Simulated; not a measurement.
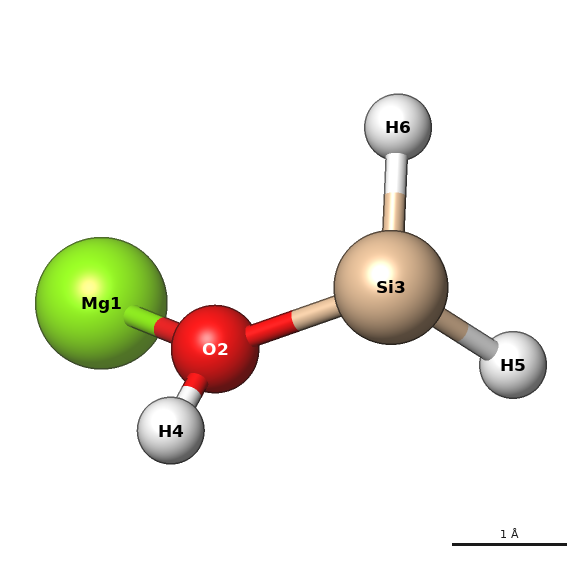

The view is orthographic, and the bar gives the scale. Charge 0, doublet. The computed structure is the end point of a PBE-D4/def2-SVP optimisation. No frequency run is at hand to confirm it as a minimum.

Write Cartesian coordinates in Å in the frame of the picture: x to the right, y up, z towards the viewer, origin at the mean of the atomic positions.

```xyz
6
H3MgOSi
Mg  -1.74   0.06  -1.71
O   -0.73  -0.34   0.03
Si   0.82   0.20   0.84
H   -1.13  -1.06   0.56
H    1.90  -0.48   0.00
H    0.88   1.62   0.27
```

The run behind this (6 atoms in its input) took 54 s of wall time on 2 threads of Arm Neoverse V2. The host was shared with other jobs. The program was a development build.
